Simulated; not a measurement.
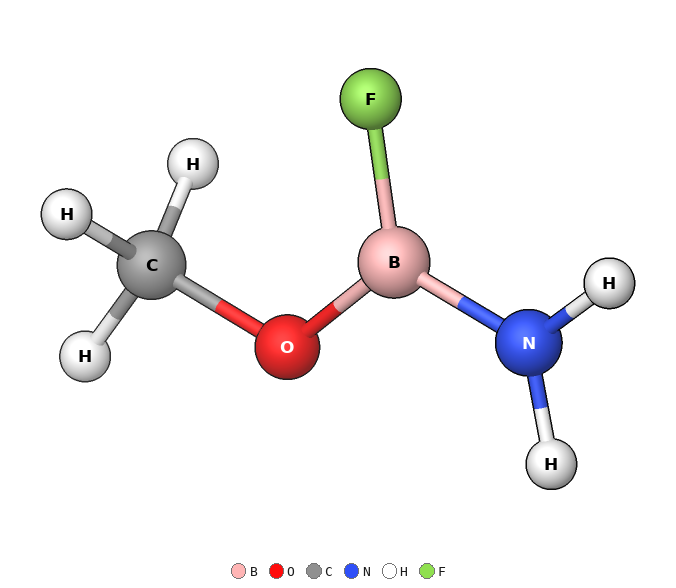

Computed geometry: PBE0-D4/def2-TZVP optimisation. Properties computed with RKS PBE0-D4/def2-TZVP.

Computed properties:

The species is CH5BFNO.
- dipole moment: 0.83 D
- dispersion correction: −11.8 kJ/mol

Cost: the PBE0-D4/def2-TZVP run behind this (10 atoms in its input) took 67 s of wall time on 4 threads of Arm Neoverse V1. The host was shared, so the time is rough. The program was a development build.
